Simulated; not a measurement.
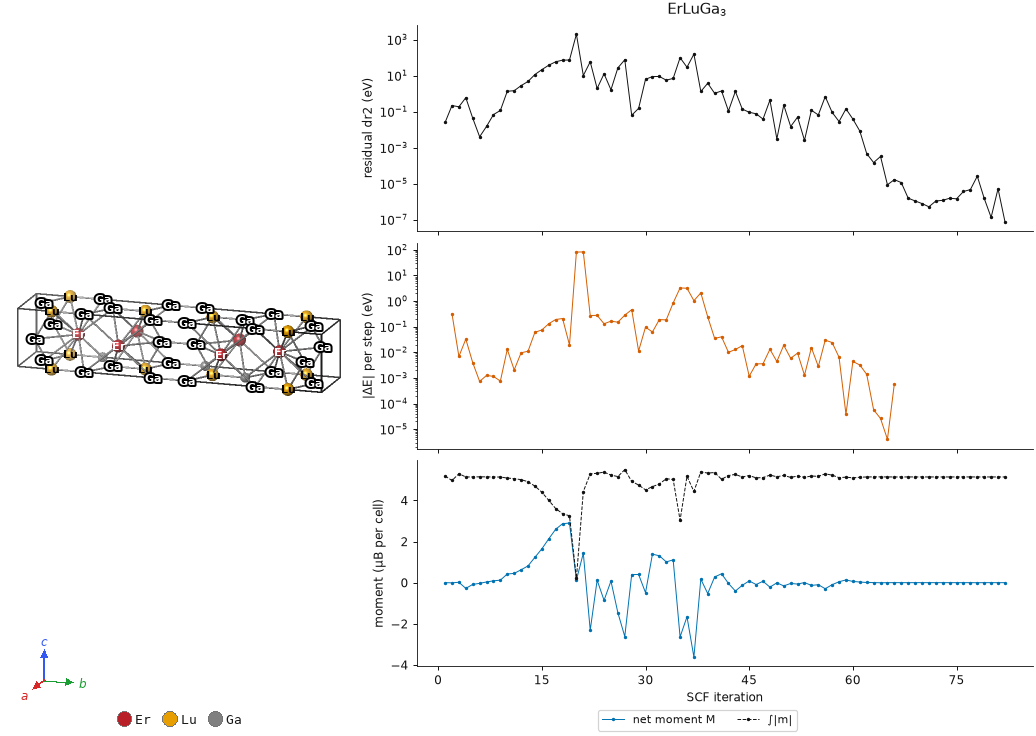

Beside the plot: the structure in its conventional cell.

The plot shows the SCF iterations of a calculation: density residual dr2, step-to-step change of the Harris–Foulkes energy, magnetic moments. The run starts from the density of an earlier run. Energy differences below 3 × 10⁻⁶ eV aren't drawn. dr2 is the charge part; the magnetisation has a residual of its own.

- system: ErLuGa$_{3}$ (Cmmm, 10 atoms in the cell)
- method: unnamed code, DFT, PAW plane waves, PBE; cutoff 420 eV, 4×4×4 k-mesh, Fermi–Dirac smearing of 0.1 eV, collinear spins

Did the calculation converge?

Answer. Converged, in 82 iterations. The residual falls unevenly and jumps up by a factor of two or more 28 times on the way down, most sharply at step 50 (by a factor of about 80). The program keeps the magnetisation out of the quasi-Newton mixer until iteration 19 and then restarts the mixer with it. The state reached needn't be the lowest one.

How do the moments develop?

Answer. The net moment stays near 0.0 μB per cell, with excursions between −3.6 and 2.9 on the way. ∫|m| ends at 5.1 μB, so the local moments cancel.

Time and hardware: the run behind this (10 atoms in its input) took 18 min (wall time) on 2 threads of Arm Neoverse V1, with a peak memory of 2.1 GiB. The command was `dft run input.yaml --threads 2 --pin off --max-ram 5120MiB --backend cpu --events-out ev --progress --plain --runs-dir out`. The host was shared, and the program was a development build.
